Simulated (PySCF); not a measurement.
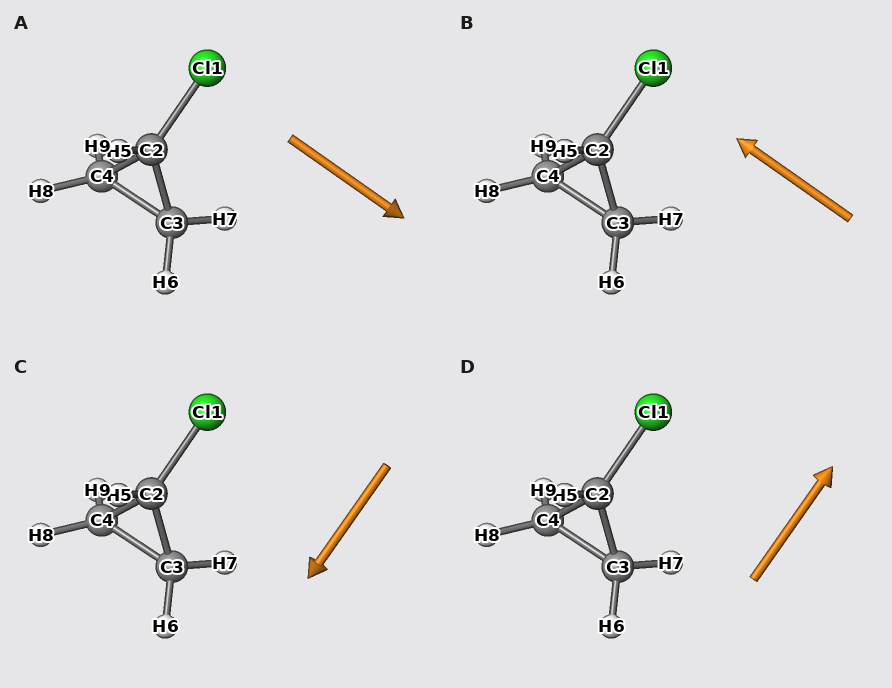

The same molecule four times, each with an arrow. Geometry: a frame of a GFN2-xTB molecular-dynamics simulation, not a minimum. Properties computed with PBE0/def2-SVPD, gas phase (PySCF 2.14.0).

### Which arrow points along the dipole moment, from the negative to the positive end?

C. The dipole moment is 1.83 D; it points from the side of Cl1 to the side of H6, H8 (the outermost atoms at the two ends).

Time and hardware: the TDDFT PBE0/def2-SVPD run behind this (9 atoms in its input) took 16 s on one thread (processor not recorded).
